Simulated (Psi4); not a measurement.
## Run report: SiCl₃F, geometry relaxation (part 1 of 2)

The run: geometry relaxation of SiCl₃F. Method and program: PBE0/def2-TZVP, RKS, dispersion D4 (Psi4 1.11).

The geometry comes from this level: own PBE0/def2-TZVP.

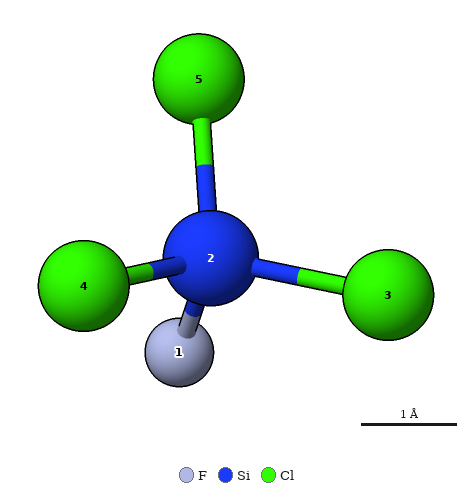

**Figure 1.** The structure as given in the input (ball-and-stick view, seen at a tilt; atoms are numbered from 1 in the order of the input).

**Input (calc.in)**
```
memory 3300 mb

molecule molecule1 {
  0 1
  F      0.896860    -0.931080     1.013780
  Si     0.051100    -0.046640     0.022420
  Cl    -1.589020     0.602760     0.994720
  Cl    -0.466130    -1.180350    -1.560630
  Cl     1.186440     1.509940    -0.565940
  units angstrom
  symmetry c1
}

set globals {
  reference rks
  scf_type df
  geom_maxiter 50
  max_force_g_convergence 0.0002
}

optimize('pbe0-d4/def2-TZVP')
```

Hardware: 2 threads of AMD EPYC (Zen 3), 192 GiB of memory available, shared host.

Launch command:
```bash
psi4 -n 2 calc.in calc.out
```

**The program's output**
```
Psi4 1.11 release

gradient() will perform analytic gradient computation.

   => Loading Basis Set <=

    Name: DEF2-TZVP
    Role: ORBITAL
    Keyword: BASIS

   => PBE0-D4(BJ,EEQ)ATM: Empirical Dispersion <=

        a1 =       0.400856
        a2 =       5.029288
       alp =      16.000000
        s6 =       1.000000
        s8 =       1.200655
        s9 =       1.000000
        ga =       3.000000
        gc =       2.000000
        wf =       6.000000

         ---------------------------------------------------------
                                   SCF
                              RKS Reference
                        2 Threads,   3147 MiB Core
         ---------------------------------------------------------

  ==> Geometry <==

    Molecular point group: c1
    Full point group: C1

    Geometry (in Angstrom), charge = 0, multiplicity = 1:

       Center              X                  Y                   Z               Mass
    ------------   -----------------  -----------------  -----------------  -----------------
         F            0.975271345710    -1.020684711463     1.143433722043    18.998403162730
         SI           0.129511345710    -0.136244711463     0.152073722043    27.976926534650
         CL          -1.510608654290     0.513155288537     1.124373722043    34.968852682000
         CL          -0.387718654290    -1.269954711463    -1.430976277957    34.968852682000
         CL           1.264851345710     1.420335288537    -0.436286277957    34.968852682000

  Running in c1 symmetry.

  Rotational constants: A =      0.06194  B =      0.06189  C =      0.04397 [cm^-1]
  Rotational constants: A =   1857.03666  B =   1855.32760  C =   1318.23364 [MHz]
  Nuclear repulsion =  451.580179059616682

  Charge       = 0
  Multiplicity = 1
  Electrons    = 74
  Nalpha       = 37
  Nbeta        = 37

  ==> Algorithm <==

  SCF Algorithm Type is DF.
  DIIS enabled.
  MOM disabled.
  Fractional occupation disabled.
  Guess Type is SAD.
  Energy threshold   = 1.00e-08
  Density threshold  = 1.00e-08
  Integral threshold = 1.00e-12

  ==> Primary Basis <==

  Basis Set: DEF2-TZVP
    Blend: DEF2-TZVP
    Number of shells: 63
    Number of basis functions: 179
    Number of Cartesian functions: 204
    Spherical Harmonics?: true
    Max angular momentum: 3

  ==> DFT Potential <==

   => LibXC <=

    Version 7.1.2

   => Composite Functional: PBE0-D4BJEEQATM <=

    PBE0-d4bjeeqatm Hyb-GGA Exchange-Correlation Functional

    Deriv               =              1
    GGA                 =           TRUE
    Meta                =          FALSE

    Exchange Hybrid     =           TRUE
    MP2 Hybrid          =          FALSE

   => Exchange Functionals <=

    0.7500   Perdew, Burke & Ernzerhof

   => Exact (HF) Exchange <=

    0.2500               HF

   => Correlation Functionals <=

    1.0000   Perdew, Burke & Ernzerhof

   => LibXC Density Thresholds  <==

    XC_HYB_GGA_XC_PBEH:  1.00E-15

   => Molecular Quadrature <=

    Radial Scheme          =       TREUTLER
    Pruning Scheme         =           NONE
    Nuclear Scheme         =       TREUTLER

    Blocking Scheme        =         OCTREE
    BS radius alpha        =              1
    Pruning alpha          =              1
    Radial Points          =             75
    Spherical Points       =            302
    Total Points           =         106287
    Total Blocks           =            866
    Max Points             =            256
    Max Functions          =            162
    Weights Tolerance      =       1.00E-15

   => Loading Basis Set <=

    Name: (DEF2-TZVP AUX)
    Role: JKFIT
    Keyword: DF_BASIS_SCF

  ==> Integral Setup <==

  DFHelper Memory: AOs need 0.141 GiB; user supplied 1.934 GiB.
  SCF_SUBTYPE=INCORE selected. In-core MEM_DF algorithm will be used.
  Using in-core AOs.

  ==> MemDFJK: Density-Fitted J/K Matrices <==

    J tasked:                   Yes
    K tasked:                   Yes
    wK tasked:                   No
    Memory [MiB]:              1980
    Algorithm:                 Core
    Schwarz Cutoff:           1E-12
    Mask sparsity (%):       6.5167
    Fitting Condition:        1E-10

   => Auxiliary Basis Set <=

  Basis Set: (DEF2-TZVP AUX)
    Blend: DEF2-UNIVERSAL-JKFIT
    Number of shells: 177
    Number of basis functions: 589
    Number of Cartesian functions: 713
    Spherical Harmonics?: true
    Max angular momentum: 4

  Cached 100.0% of DFT collocation blocks in 0.371 [GiB].

  Minimum eigenvalue in the overlap matrix is 3.9890337116E-03.
  Reciprocal condition number of the overlap matrix is 8.7204779302E-04.
    Using symmetric orthogonalization.

  ==> Pre-Iterations <==

  SCF Guess: Superposition of Atomic Densities via on-the-fly atomic UHF (no occupation information).

   -------------------------
    Irrep   Nso     Nmo
   -------------------------
     A        179     179
   -------------------------
    Total     179     179
   -------------------------

  ==> Iterations <==

                           Total Energy        Delta E     RMS |[F,P]|

   @DF-RKS iter SAD: -1769.54413230924888   -1.76954e+03   0.00000e+00
   @DF-RKS iter   1: -1769.51661307596123    2.75192e-02   3.31832e-03 DIIS/ADIIS
   @DF-RKS iter   2: -1769.49491799074190    2.16951e-02   3.45368e-03 DIIS/ADIIS
   @DF-RKS iter   3: -1769.59585514624041   -1.00937e-01   8.65019e-04 DIIS/ADIIS
   @DF-RKS iter   4: -1769.60252645690957   -6.67131e-03   6.31602e-05 DIIS
   @DF-RKS iter   5: -1769.60256955474870   -4.30978e-05   1.67261e-05 DIIS
   @DF-RKS iter   6: -1769.60257214748890   -2.59274e-06   9.05064e-06 DIIS
   @DF-RKS iter   7: -1769.60257340074349   -1.25325e-06   1.15581e-06 DIIS
   @DF-RKS iter   8: -1769.60257341986380   -1.91203e-08   3.52501e-07 DIIS
   @DF-RKS iter   9: -1769.60257342191153   -2.04773e-09   6.31624e-08 DIIS
   @DF-RKS iter  10: -1769.60257342195882   -4.72937e-11   1.03795e-08 DIIS
   @DF-RKS iter  11: -1769.60257342196883   -1.00044e-11   8.98204e-10 DIIS
  Energy and wave function converged.

  ==> Post-Iterations <==

   Electrons on quadrature grid:
      Ntotal   =   73.9999896470 ; deviation = -1.035e-05

    Orbital Energies [Eh]
    ---------------------

    Doubly Occupied:

       1A   -101.731181     2A   -101.731133     3A   -101.731055
       4A    -66.386172     5A    -24.798532     6A     -9.558840
       7A     -9.558805     8A     -9.558721     9A     -7.290673
      10A     -7.290646    11A     -7.290550    12A     -7.285549
      13A     -7.285508    14A     -7.285500    15A     -7.285460
      16A     -7.285434    17A     -7.285379    18A     -5.453653
      19A     -3.788374    20A     -3.788318    21A     -3.788316
      22A     -1.260165    23A     -0.908717    24A     -0.873607
      25A     -0.873513    26A     -0.597500    27A     -0.513319
      28A     -0.508497    29A     -0.508471    30A     -0.443508
      31A     -0.443447    32A     -0.397530    33A     -0.389276
      34A     -0.389248    35A     -0.365039    36A     -0.364967
      37A     -0.353810

    Virtual:

      38A     -0.009378    39A      0.023861    40A      0.046198
      41A      0.046392    42A      0.115052    43A      0.141368
      44A      0.141403    45A      0.166770    46A      0.191293
      47A      0.191377    48A      0.209343    49A      0.209384
      50A      0.283298    51A      0.319146    52A      0.321028
      53A      0.321050    54A      0.341365    55A      0.348965
      56A      0.348989    57A      0.371972    58A      0.372084
      59A      0.397834    60A      0.406169    61A      0.419034
      62A      0.419159    63A      0.504610    64A      0.516436
      65A      0.516616    66A      0.534658    67A      0.568004
      68A      0.568171    69A      0.624721    70A      0.624811
      71A      0.633089    72A      0.672972    73A      0.708536
      74A      0.716002    75A      0.716207    76A      0.739502
      77A      0.739695    78A      0.918655    79A      0.918750
      80A      0.930538    81A      1.005556    82A      1.054748
      83A      1.054997    84A      1.055157    85A      1.105626
      86A      1.105788    87A      1.197164    88A      1.197329
      89A      1.211843    90A      1.257447    91A      1.257613
      92A      1.277987    93A      1.372504    94A      1.537236
      95A      1.537391    96A      1.550537    97A      1.741316
      98A      1.741453    99A      1.742132   100A      1.772479
     101A      1.772644   102A      1.802035   103A      1.828554
     104A      1.842121   105A      1.842269   106A      1.877375
     107A      1.877486   108A      1.887228   109A      1.887439
     110A      1.888775   111A      1.952163   112A      1.992550
     113A      1.992592   114A      2.042068   115A      2.052609
     116A      2.052727   117A      2.060557   118A      2.060598
     119A      2.062139   120A      2.063613   121A      2.063675
     122A      2.092115   123A      2.190282   124A      2.190389
     125A      2.216956   126A      2.217435   127A      2.219913
     128A      2.232192   129A      2.239580   130A      2.239683
     131A      2.254094   132A      2.289923   133A      2.374658
     134A      2.374980   135A      2.529389   136A      2.530220
     137A      2.530950   138A      2.598987   139A      2.621293
     140A      2.622124   141A      2.624947   142A      2.626003
     143A      2.650780   144A      2.711155   145A      2.976549
     146A      2.977042   147A      3.341144   148A      3.341287
     149A      3.728711   150A      4.049947   151A      6.224338
     152A      6.224795   153A      6.288228   154A      6.851916
     155A      6.852657   156A      6.876898   157A      6.876995
     158A      6.929975   159A      6.930054   160A      7.150746
     161A      8.333736   162A      8.333915   163A      8.592676
     164A      8.592763   165A      8.759765   166A     10.575375
     167A     10.753156   168A     10.755944   169A     10.756256
     170A     10.772906   171A     10.773045   172A     10.780324
     173A     11.109278   174A     11.109813   175A     11.707311
     176A     24.849264   177A     24.849525   178A     25.072742
     179A     57.011197

    Final Occupation by Irrep:
              A
    DOCC [    37 ]
    NA   [    37 ]
    NB   [    37 ]

  @DF-RKS Final Energy: -1769.60257342196883

   => Energetics <=

    Nuclear Repulsion Energy =            451.5801790596166825
    One-Electron Energy =               -3347.2496459842705008
    Two-Electron Energy =                1213.4455133940796259
    DFT Exchange-Correlation Energy =     -87.3718507734073455
    Empirical Dispersion Energy =          -0.0067691179868930
    VV10 Nonlocal Energy =                  0.0000000000000000
    Total Energy =                      -1769.6025734219688275

Computation Completed

Properties will be evaluated at   0.000000,   0.000000,   0.000000 [a0]

Properties computed using the SCF density matrix

 Multipole Moments:

 ------------------------------------------------------------------------------------
     Multipole            Electronic (a.u.)      Nuclear  (a.u.)        Total (a.u.)
```

Time and hardware: the Psi4 run behind this (5 atoms in its input) needed 14 s of wall time on 2 threads of AMD EPYC 7R43 (Zen 3). The machine was shared, so the time is rough.
